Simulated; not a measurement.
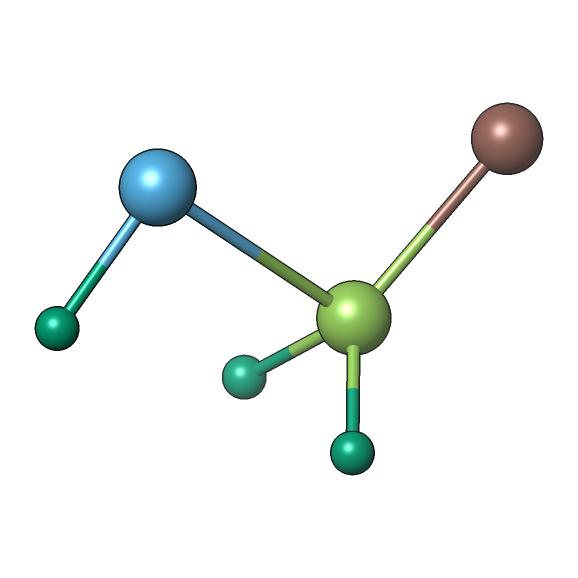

The picture shows a molecular structure as a ball-and-stick model. Every bond is drawn as one stick, whatever its order. Colours: lithium blue, selenium green, silicon brown, hydrogen teal.

Describe the molecule.

It has 6 atoms: 3 hydrogen, 1 lithium, 1 selenium and 1 silicon (H₃LiSeSi). This geometry has Cs symmetry. Coordination, clear cases only: 1 Li bent.

The parts below concern this one geometry. Atoms keep their numbers from picture to picture. Computed geometry: PBE0-D4/def2-TZVP optimisation. No frequency run is at hand to confirm it as a minimum.

Geometry

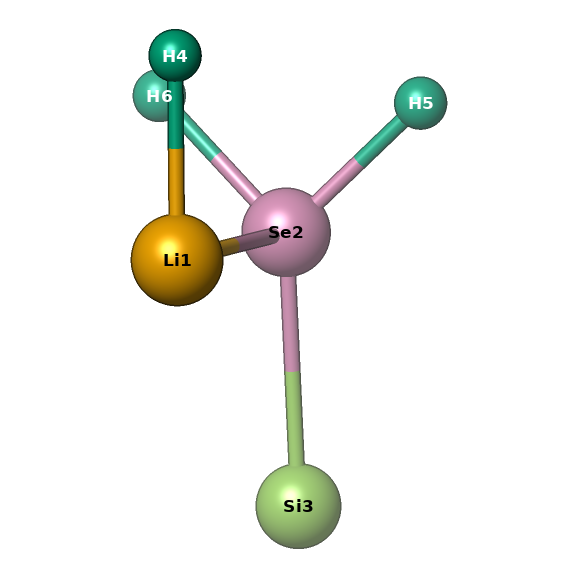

Se2 lies behind Li1. The molecule seen a little off the Li1–Se2 bond, Li1 in front. Atoms fade into the background with distance from the viewer. No frequency run is at hand to confirm it as a minimum.

Question: What is the torsion angle H4–Li1–Se2–Si3? The sign is positive where the front bond must turn clockwise to cover the back bond.

Answer: 180°, antiperiplanar (anti).

Electronic properties

No frequency run is at hand to confirm it as a minimum. Level of theory: RKS PBE0-D4/def2-TZVPP.

Question: Give the HOMO energy (Kohn–Sham orbital) at this level.

Answer: −5.15 eV.

Question: Estimate the LUMO energy (Kohn–Sham orbital).

Answer: −2.97 eV.

Dipole moment

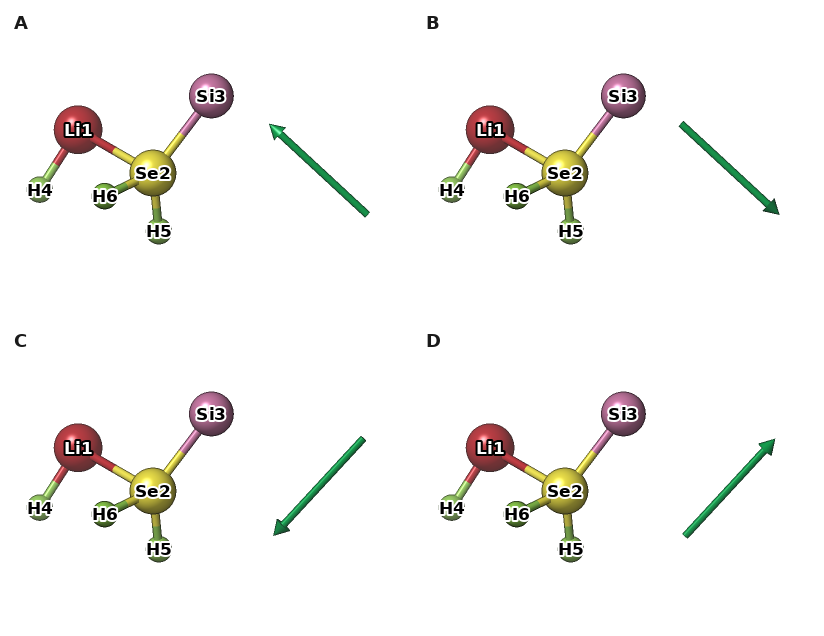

The same molecule four times, each with an arrow. No frequency run is at hand to confirm it as a minimum. Method: RKS PBE0-D4/def2-TZVP.

Question: Which arrow points along the dipole moment, from the negative to the positive end?

Answer: D. The dipole moment is 2.90 D; it points from the side of H4 to the side of Si3 (the outermost atoms at the two ends).

Charges

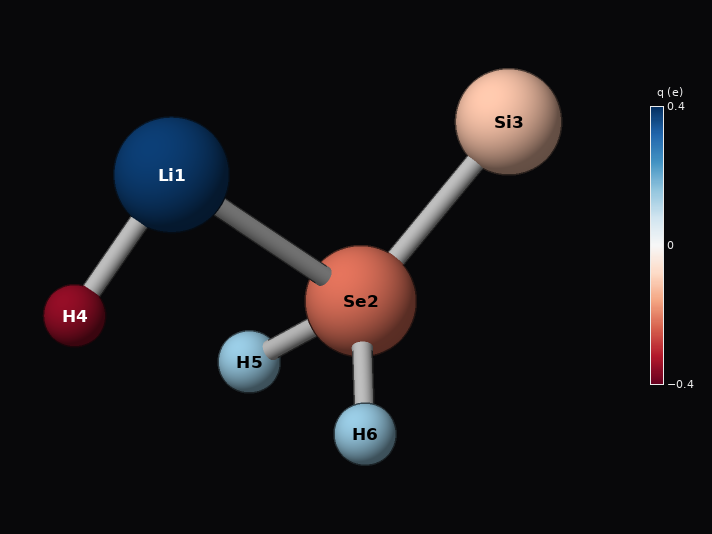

Atoms are coloured by their Mulliken charges. No frequency run is at hand to confirm it as a minimum. Properties computed with RKS PBE0-D4/def2-TZVP.

List the Mulliken charges.

```
atom  value (e)
 Li1       0.38
 Se2      −0.22
 Si3      −0.12
  H4      −0.36
  H5       0.15
  H6       0.15
```

Mulliken values depend strongly on the basis set and can even reverse the polarity of a bond.

Wall times with 6 atoms in the input: PBE0-D4/def2-TZVPP, 2.9 s; PBE0-D4/def2-TZVP, 37 s. They ran on 2 threads of Arm Neoverse V1. Launch command: `dft run in.yaml --threads 2 --pin off --events-out ev --progress --plain --max-ram 4352MiB`. The times give a sense of scale, and aren't a controlled comparison. The hosts were shared, and the program was a development build.
